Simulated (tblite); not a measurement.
# CH₁₀AsB₂N₃: geometry relaxation (part 2 of 3)

CH₁₀AsB₂N₃, SMILES NBCNB(N)[AsH2]; GFN2-xTB geometry optimisation, gas phase (tblite 0.8.0). It belongs to a series of runs on one base structure; here: H on B replaced by NH2.

Geometry of the input (Å):
```
N  -2.9050  0.8189  0.5936
B  -2.3516  -0.2685  -0.3083
C  -0.8444  -0.7896  -0.0859
N  0.0863  0.3209  -0.3283
B  1.5075  -0.1242  0.0457
N  2.1800  -1.2477  -0.7354
As 2.5188  0.8491  1.5199
H  -2.3594  1.6948  0.4064
H  -3.8870  1.0015  0.2787
H  -3.0306  -0.7748  -1.1222
H  -0.7761  -1.1629  0.9541
H  -0.6661  -1.6269  -0.7955
H  0.0849  0.5459  -1.3306
H  3.0684  -0.8554  -1.1403
H  2.4604  -1.9630  -0.0321
H  1.4712  2.0106  1.5756
H  3.4360  1.5835  0.4948
```

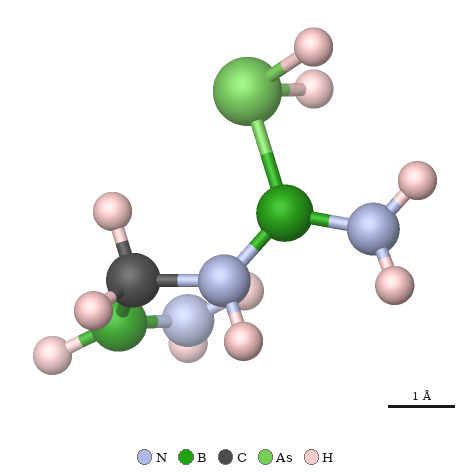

*The geometry at step 105 of the log (ball-and-stick view, seen at a tilt).*

### Trajectory as extended XYZ, continued
```
17
Properties=species:S:1:pos:R:3:forces:R:3 step=57 energy=-568.05228
N    -2.6553    0.9346    0.1301   -0.0050   0.0270   0.0170
B    -2.3831   -0.3516   -0.2763   -0.0550  -0.0460  -0.0590
C    -0.8696   -0.8446   -0.1431   -0.0460   0.0200   0.0370
N     0.0958    0.2336   -0.4198   -0.0090  -0.0340  -0.0180
B     1.4482   -0.0523    0.0589    0.0290  -0.0390  -0.0680
N     2.2775   -0.9160   -0.6471    0.0270   0.0250  -0.0670
As    2.0174    0.7966    1.8127   -0.0110  -0.0280  -0.0030
H    -1.9093    1.5299    0.4616   -0.0480  -0.0430  -0.0150
H    -3.5614    1.3749    0.1522    0.0790  -0.0390  -0.0530
H    -3.2286   -1.0520   -0.6979    0.0110   0.0720   0.0860
H    -0.7070   -1.1490    0.8998    0.0220  -0.0190   0.0120
H    -0.6345   -1.7338   -0.7552   -0.0980   0.0000   0.0490
H     0.0335    0.4650   -1.4049    0.0430  -0.0130  -0.0170
H     1.9988   -1.4049   -1.4862    0.0260   0.0870   0.0240
H     3.2164   -1.1475   -0.3637    0.0380  -0.0080   0.0170
H     1.4837    2.1316    1.3939   -0.0100   0.0700   0.0290
H     3.3703    1.1975    1.2749    0.0080  -0.0310   0.0300
17
Properties=species:S:1:pos:R:3:forces:R:3 step=65 energy=-568.08055
N    -2.6350    0.9603    0.1075    0.0120  -0.0070   0.0210
B    -2.3961   -0.3505   -0.2271   -0.0560   0.0080  -0.0130
C    -0.8958   -0.8809   -0.1079   -0.0230   0.0180  -0.0010
N     0.0871    0.1628   -0.4583    0.0460  -0.0710   0.0080
B     1.4510   -0.0375    0.0231    0.0390  -0.0550   0.0120
N     2.3253   -0.8438   -0.7019   -0.0650   0.0190  -0.0270
As    1.9488    0.7863    1.8117    0.0300  -0.0050   0.1300
H    -1.8841    1.5480    0.4360   -0.0350   0.0530  -0.0380
H    -3.5317    1.4129    0.0606    0.0420   0.0670   0.0380
H    -3.2769   -1.0223   -0.6087   -0.0080  -0.0610   0.0180
H    -0.6871   -1.1881    0.9266   -0.0200   0.0570  -0.0310
H    -0.7396   -1.7826   -0.7259    0.0700  -0.0070   0.0730
H     0.0296    0.3293   -1.4555   -0.0260  -0.0150  -0.0640
H     2.0265   -1.3489   -1.5227    0.0620   0.0490  -0.0590
H     3.2742   -1.0649   -0.4442    0.0210   0.0910   0.0470
H     1.5291    2.1868    1.4522   -0.0280  -0.0690  -0.0790
H     3.3678    1.1449    1.4246   -0.0610  -0.0740  -0.0350
17
Properties=species:S:1:pos:R:3:forces:R:3 step=73 energy=-568.24339
N    -2.6153    1.0680    0.0442    0.4900   0.1410  -0.1370
B    -2.4512   -0.2834   -0.1374    0.2980   0.0480   0.1570
C    -0.9879   -0.9201   -0.0456   -0.1060  -0.2290   0.1760
N     0.1450   -0.2008   -0.6248   -0.3130   0.0710   0.2920
B     1.4295   -0.1680   -0.0236   -0.3540   0.4490   0.5850
N     2.4869   -0.5168   -0.8435    1.0350  -0.0970   0.0370
As    1.7354    0.6398    1.9233   -0.5490  -0.7510  -0.5490
H    -1.8349    1.6962    0.1743    0.0310  -0.1180  -0.0230
H    -3.4791    1.5605   -0.0147   -0.4520   0.1430   0.0430
H    -3.3836   -0.9702   -0.2386   -0.2200  -0.1160  -0.1150
H    -0.7708   -1.0579    1.0227    0.0490   0.2650   0.1290
H    -0.9917   -1.9622   -0.4060    0.0170   0.0360  -0.2750
H     0.1009   -0.1251   -1.6338   -0.0990  -0.2630   0.1010
H     2.3707   -0.9803   -1.7206   -0.1880  -0.0510  -0.4240
H     3.4628   -0.5000   -0.5903   -0.0180   0.1600   0.1550
H     1.5722    2.0241    1.3924    0.0610   0.1990  -0.1020
H     3.2040    0.7083    1.7122    0.3170   0.1130  -0.0510
17
Properties=species:S:1:pos:R:3:forces:R:3 step=81 energy=-568.50135
N    -2.5254    1.1473   -0.0656   -0.0420  -0.3800  -0.0150
B    -2.4313   -0.2308   -0.0477    0.0080   0.1170   0.0150
C    -1.0216   -0.9859    0.0708    0.0370   0.0730  -0.0430
N     0.1386   -0.4558   -0.6454    0.0980   0.0800  -0.0570
B     1.4220   -0.2192   -0.1113   -0.1620  -0.1040  -0.0420
N     2.5678   -0.3127   -0.9267    0.0010   0.1810   0.1770
As    1.5215    0.4475    1.8204    0.1220  -0.1110   0.0070
H    -1.7248    1.7442   -0.0642    0.4200   0.1860   0.0170
H    -3.3810    1.6724   -0.0375   -0.1220  -0.0630  -0.0580
H    -3.4170   -0.8655   -0.0387   -0.0450   0.0140  -0.0010
H    -0.7679   -0.9780    1.1401   -0.0050   0.0070   0.0290
H    -1.1198   -2.0478   -0.1966   -0.0800  -0.0090   0.0110
H     0.0277   -0.5421   -1.6467    0.0010  -0.0940   0.0140
H     2.5809   -0.5612   -1.9015   -0.0980  -0.0100  -0.0130
H     3.4832   -0.0684   -0.5811   -0.0970  -0.0080  -0.0400
H     1.6003    1.8628    1.3009    0.0670   0.0520   0.0700
H     3.0396    0.4053    1.9207   -0.1030   0.0680  -0.0710
17
Properties=species:S:1:pos:R:3:forces:R:3 step=89 energy=-568.54970
N    -2.3886    1.1335   -0.1191   -0.0540   0.0260  -0.0080
B    -2.4112   -0.2340    0.0014    0.0550   0.0190  -0.0010
C    -1.0324   -1.0191    0.1206   -0.0300  -0.1360  -0.0320
N     0.1034   -0.5301   -0.6580    0.0030  -0.1250   0.0290
B     1.3652   -0.2182   -0.1282    0.0190   0.0360  -0.0720
N     2.4995   -0.1629   -0.9618   -0.0830  -0.0390  -0.0980
As    1.4673    0.4119    1.8212    0.0120  -0.0520  -0.0020
H    -1.5332    1.6640   -0.1150    0.0550   0.0220  -0.0530
H    -3.2149    1.6987   -0.1839   -0.0490   0.1580   0.0040
H    -3.4332   -0.8063    0.0519   -0.0160   0.0400  -0.0290
H    -0.7207   -0.9903    1.1709   -0.0930  -0.0240   0.1060
H    -1.1979   -2.0771   -0.1108    0.1190  -0.1630  -0.0360
H    -0.0239   -0.6999   -1.6477    0.0640   0.0430   0.0720
H     2.5216   -0.4020   -1.9436   -0.0720   0.0420   0.1750
H     3.4059    0.0749   -0.6009    0.0490   0.0470  -0.0110
H     1.6128    1.8269    1.3252    0.0250   0.1030   0.0740
H     2.9734    0.3420    1.9679   -0.0010   0.0030  -0.1180
17
Properties=species:S:1:pos:R:3:forces:R:3 step=97 energy=-568.61513
N    -2.1869    1.1278   -0.2074   -0.0160  -0.2870  -0.0100
B    -2.3616   -0.2248    0.0090    0.1110   0.1190   0.1120
C    -1.0638   -1.1403    0.1843    0.0420  -0.0290  -0.1450
N     0.0892   -0.7194   -0.6084    0.0740   0.0350  -0.1110
B     1.2828   -0.1865   -0.1110   -0.0830   0.0260  -0.0450
N     2.3582    0.0485   -0.9897   -0.0130  -0.0590  -0.0930
As    1.4258    0.3966    1.8351    0.0240  -0.0400   0.1650
H    -1.2768    1.5602   -0.2517    0.0020  -0.0330  -0.0500
H    -2.9481    1.7703   -0.3280   -0.0120   0.1440   0.0250
H    -3.4427   -0.6569    0.1243   -0.0470  -0.0230  -0.0730
H    -0.7559   -1.0878    1.2370   -0.0650   0.0310   0.0310
H    -1.2495   -2.2073   -0.0018   -0.0840   0.0550  -0.0980
H    -0.0318   -0.8492   -1.6098   -0.0520  -0.0720   0.3210
H     2.3448   -0.2119   -1.9628    0.0460   0.0180   0.0160
H     3.2731    0.3018   -0.6596   -0.0210   0.0650  -0.0430
H     1.6100    1.8514    1.4601    0.0380  -0.0240  -0.0220
H     2.9262    0.2393    1.8706    0.0550   0.0730   0.0210
17
Properties=species:S:1:pos:R:3:forces:R:3 step=105 energy=-568.66105
N    -1.9892    1.0914   -0.3159    0.0490   0.0110   0.0510
B    -2.3080   -0.2000    0.0399   -0.0020   0.0510  -0.0230
C    -1.0923   -1.2177    0.2493   -0.0400  -0.0320  -0.0200
N     0.0924   -0.8776   -0.5302    0.0110   0.0240   0.0150
B     1.1989   -0.1457   -0.0920    0.0100  -0.0510  -0.0160
N     2.1791    0.2440   -1.0299    0.0070  -0.0560  -0.0170
As    1.4337    0.3492    1.8803    0.0410  -0.0120  -0.0030
H    -1.0243    1.3768   -0.4055    0.0040  -0.0020  -0.0440
H    -2.6379    1.8463   -0.4599   -0.0250  -0.0320   0.0120
H    -3.4274   -0.5140    0.1779   -0.0030  -0.0150   0.0070
H    -0.8060   -1.1925    1.3111   -0.0430  -0.0290  -0.0330
H    -1.3649   -2.2560    0.0295   -0.0400  -0.0150   0.0150
H    -0.0314   -1.0969   -1.5101    0.0520   0.0480   0.0570
H     2.1695   -0.0486   -1.9934    0.0080   0.0400  -0.0040
H     3.0628    0.6339   -0.7485   -0.0360   0.0110  -0.0230
H     1.5986    1.8252    1.5851    0.0350  -0.0170  -0.0130
H     2.9395    0.1943    1.8025   -0.0300   0.0750   0.0390
17
Properties=species:S:1:pos:R:3:forces:R:3 step=114 energy=-568.66951
N    -1.9968    1.0991   -0.3068    0.0320  -0.0270   0.0160
B    -2.3130   -0.1961    0.0370    0.0060  -0.0020  -0.0320
C    -1.1035   -1.2234    0.2374    0.0050   0.0080   0.0170
N     0.0964   -0.8753   -0.5152    0.0240  -0.0020   0.0090
B     1.2175   -0.1649   -0.0768   -0.0080  -0.0080  -0.0370
N     2.1894    0.2096   -1.0302   -0.0170  -0.0260   0.0030
As    1.4593    0.3527    1.8899    0.0070  -0.0080   0.0080
H    -1.0344    1.3844   -0.4223   -0.0170   0.0030  -0.0020
H    -2.6530    1.8497   -0.4380   -0.0020  -0.0130   0.0020
H    -3.4304   -0.5211    0.1728    0.0050   0.0300   0.0220
H    -0.8350   -1.2225    1.3030   -0.0100  -0.0040   0.0130
H    -1.3845   -2.2562   -0.0007    0.0000   0.0080  -0.0220
H    -0.0083   -1.0790   -1.4991   -0.0040   0.0050  -0.0100
H     2.1607   -0.0625   -2.0005    0.0020   0.0350   0.0570
H     3.0565    0.6467   -0.7698    0.0010  -0.0130  -0.0180
H     1.6040    1.8271    1.5784   -0.0070  -0.0020  -0.0190
H     2.9684    0.2437    1.8311   -0.0190   0.0170  -0.0060
17
Properties=species:S:1:pos:R:3:forces:R:3 step=122 energy=-568.67140
N    -1.9647    1.0920   -0.3169   -0.0120   0.0000   0.0010
B    -2.3013   -0.1936    0.0411    0.0020   0.0120   0.0000
C    -1.1061   -1.2359    0.2435    0.0020   0.0060  -0.0010
N     0.0970   -0.8955   -0.5082    0.0070   0.0060   0.0090
B     1.2125   -0.1758   -0.0704   -0.0110   0.0020  -0.0110
N     2.1734    0.2189   -1.0253   -0.0150   0.0010  -0.0020
As    1.4558    0.3478    1.8949    0.0140   0.0030  -0.0110
H    -0.9998    1.3618   -0.4426    0.0010   0.0130  -0.0070
H    -2.6138    1.8482   -0.4524    0.0170   0.0020   0.0040
H    -3.4245   -0.4877    0.1938    0.0030  -0.0070   0.0150
H    -0.8421   -1.2407    1.3106    0.0040  -0.0150  -0.0110
H    -1.3969   -2.2636   -0.0028   -0.0040  -0.0080  -0.0030
H    -0.0155   -1.0851   -1.4945    0.0080  -0.0050   0.0080
H     2.1282   -0.0222   -2.0018    0.0060  -0.0020   0.0070
H     3.0360    0.6686   -0.7728    0.0090  -0.0100   0.0060
H     1.5893    1.8197    1.5642   -0.0200  -0.0020   0.0000
H     2.9653    0.2552    1.8298   -0.0130   0.0030  -0.0020
17
Properties=species:S:1:pos:R:3:forces:R:3 step=130 energy=-568.67370
N    -1.9424    1.0997   -0.3189   -0.0110  -0.0110  -0.0090
B    -2.2831   -0.1768    0.0664    0.0150   0.0040   0.0190
C    -1.1078   -1.2472    0.2380    0.0210  -0.0020   0.0120
N     0.1032   -0.9154   -0.5050   -0.0100  -0.0020  -0.0150
B     1.2090   -0.1812   -0.0696    0.0090   0.0020  -0.0030
N     2.1632    0.2296   -1.0257    0.0040  -0.0220   0.0010
As    1.4458    0.3495    1.8923   -0.0090  -0.0110   0.0090
H    -0.9800    1.3608   -0.4748    0.0200   0.0000  -0.0200
H    -2.5895    1.8572   -0.4577    0.0200   0.0020   0.0300
H    -3.4034   -0.4502    0.2658   -0.0250  -0.0140   0.0020
H    -0.8410   -1.3017    1.3029   -0.0080   0.0230  -0.0010
H    -1.4250   -2.2583   -0.0424   -0.0050  -0.0020  -0.0080
H    -0.0001   -1.1144   -1.4897   -0.0030   0.0040  -0.0290
H     2.1206   -0.0127   -2.0025    0.0090  -0.0040   0.0210
H     3.0394    0.6483   -0.7652   -0.0100   0.0040  -0.0090
H     1.5264    1.8209    1.5520   -0.0070   0.0180   0.0120
H     2.9577    0.3040    1.8242   -0.0090   0.0110  -0.0120
17
Properties=species:S:1:pos:R:3:forces:R:3 step=138 energy=-568.67767
N    -1.9264    1.1081   -0.3152    0.0320   0.0690   0.0140
B    -2.2653   -0.1594    0.1012    0.0130  -0.0160   0.0090
C    -1.1072   -1.2527    0.2110    0.0200  -0.0460   0.0030
N     0.1044   -0.9206   -0.5289   -0.0050  -0.0150  -0.0200
B     1.2112   -0.2013   -0.0730   -0.0310   0.0180   0.0050
N     2.1865    0.1952   -1.0105    0.0660   0.0190   0.0000
As    1.4186    0.3511    1.8846   -0.0080   0.0030   0.0050
H    -0.9717    1.3567   -0.5400   -0.0720  -0.0640   0.0210
H    -2.5616    1.8861   -0.3828    0.0170  -0.0360  -0.0050
H    -3.3707   -0.4259    0.3813   -0.0200   0.0530  -0.0090
H    -0.8321   -1.3474    1.2717   -0.0160   0.0060  -0.0060
H    -1.4487   -2.2483   -0.0998    0.0150   0.0300   0.0090
H     0.0095   -1.1190   -1.5151    0.0000   0.0120   0.0050
H     2.1507   -0.0352   -1.9883    0.0010  -0.0440  -0.0760
H     3.0697    0.5909   -0.7388   -0.0100   0.0230   0.0140
H     1.3988    1.8266    1.5402   -0.0200  -0.0230   0.0090
H     2.9273    0.4073    1.7926    0.0190   0.0110   0.0210
17
Properties=species:S:1:pos:R:3:forces:R:3 step=146 energy=-568.68304
N    -1.8856    1.1168   -0.2920   -0.0500  -0.0260   0.0040
B    -2.2364   -0.1322    0.1670   -0.0070   0.0060  -0.0140
C    -1.1104   -1.2639    0.1796    0.0010  -0.0410   0.0160
N     0.1018   -0.9294   -0.5596   -0.0160  -0.0050  -0.0150
B     1.2050   -0.2118   -0.0911    0.0290  -0.0080   0.0070
N     2.2115    0.1530   -1.0089    0.0490   0.0330  -0.0060
As    1.3885    0.3491    1.8683   -0.0370  -0.0360   0.0140
H    -0.9556    1.3028   -0.6351    0.0550   0.0230   0.0190
H    -2.4878    1.9212   -0.3107   -0.0110   0.0190  -0.0090
H    -3.3223   -0.3421    0.5561    0.0350   0.0130  -0.0070
H    -0.8246   -1.4284    1.2280    0.0100   0.0010   0.0330
H    -1.4842   -2.2295   -0.1791   -0.0160   0.0070  -0.0040
H     0.0225   -1.1441   -1.5438   -0.0070   0.0230   0.0200
H     2.2008   -0.0852   -1.9865    0.0070  -0.0310  -0.0210
H     3.0864    0.5509   -0.7126   -0.0200   0.0140  -0.0250
H     1.1993    1.8150    1.5470   -0.0120  -0.0050  -0.0080
H     2.8841    0.5698    1.7636   -0.0090   0.0130  -0.0040
17
Properties=species:S:1:pos:R:3:forces:R:3 step=154 energy=-568.68692
N    -1.8646    1.1205   -0.2843    0.0070   0.0100   0.0040
B    -2.2153   -0.1240    0.1881   -0.0350   0.0350   0.0080
C    -1.1043   -1.2698    0.1764   -0.0070   0.0000  -0.0060
N     0.1021   -0.9298   -0.5706    0.0230  -0.0260  -0.0090
B     1.2123   -0.2213   -0.1024    0.0020   0.0110  -0.0100
N     2.2212    0.1394   -1.0216    0.0140  -0.0070   0.0240
As    1.3629    0.3365    1.8612   -0.0040  -0.0060  -0.0140
H    -0.9365    1.3057   -0.6376   -0.0100  -0.0150   0.0200
H    -2.4613    1.9298   -0.2905   -0.0030   0.0000  -0.0020
H    -3.2928   -0.3136    0.6100    0.0310  -0.0080  -0.0270
H    -0.8127   -1.4550    1.2201    0.0140  -0.0120   0.0030
H    -1.4917   -2.2238   -0.2005   -0.0060   0.0200   0.0230
H     0.0063   -1.1248   -1.5570    0.0160   0.0000   0.0060
H     2.2321   -0.1463   -1.9869   -0.0140   0.0100  -0.0050
H     3.0857    0.5634   -0.7314   -0.0130  -0.0090  -0.0060
H     1.1024    1.7940    1.5466   -0.0020  -0.0210   0.0010
H     2.8473    0.6310    1.7704   -0.0120   0.0170  -0.0090
```

Timing: the GFN2-xTB geometry optimisation behind this (17 atoms in its input) took 4.5 s of wall time on one thread of Intel Xeon at 2.5 GHz, with a peak memory of 0.18 GiB. The host was shared with other jobs.
